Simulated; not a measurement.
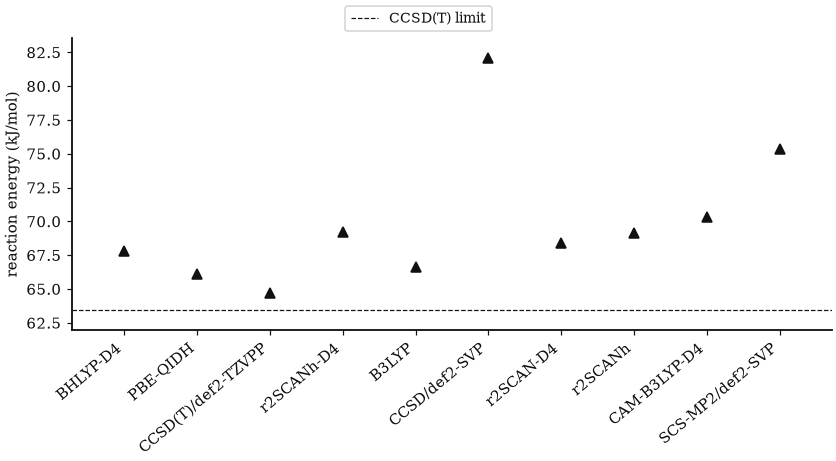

Electronic reaction energy of CH₄BFOS (OBC(F)S) + H₂Se ([SeH2]) → CH₃FSSe (FC(S)[SeH]) + BH₃O (BO) (SMILES in brackets) at several levels (functionals in def2-TZVPP unless a basis is named), isolated molecules at PBE0-D4 triple-zeta geometries, minima by their frequencies, no zero-point or thermal terms. The line is frozen-core CCSD(T) at the basis limit (MP2 extrapolated from triple and quadruple zeta, plus CCSD(T) less MP2 in a smaller set). PBE-QIDH holds a correlation term that converges slowly with the basis, so part of the distance to the limit is basis error. No dispersion term is added to PBE-QIDH, B3LYP and r2SCANh. The distance of CCSD(T)/def2-TZVPP, CCSD/def2-SVP and SCS-MP2/def2-SVP to the limit includes basis error.

Q: Which level comes closest to the line (CCSD(T) limit), and which misses most?

A: Closest CCSD(T)/def2-TZVPP (64.7 kJ/mol), against 63.4 kJ/mol; farthest CCSD/def2-SVP (82.0 kJ/mol).

Q: Give the values.

A:
| level | kJ/mol | less CCSD(T) limit |
| --- | --- | --- |
| BHLYP-D4 | 67.8 | 4.4 |
| PBE-QIDH | 66.1 | 2.7 |
| CCSD(T)/def2-TZVPP | 64.7 | 1.3 |
| r2SCANh-D4 | 69.2 | 5.8 |
| B3LYP | 66.7 | 3.2 |
| CCSD/def2-SVP | 82.0 | 18.6 |
| r2SCAN-D4 | 68.4 | 4.9 |
| r2SCANh | 69.1 | 5.7 |
| CAM-B3LYP-D4 | 70.3 | 6.9 |
| SCS-MP2/def2-SVP | 75.4 | 11.9 |
| CCSD(T) limit | 63.4 | 0.0 |

Note: no scalar relativity up to krypton; outer-core shells are correlated without core-valence functions, which makes the correlated values less sure; one conformer of each flexible molecule.
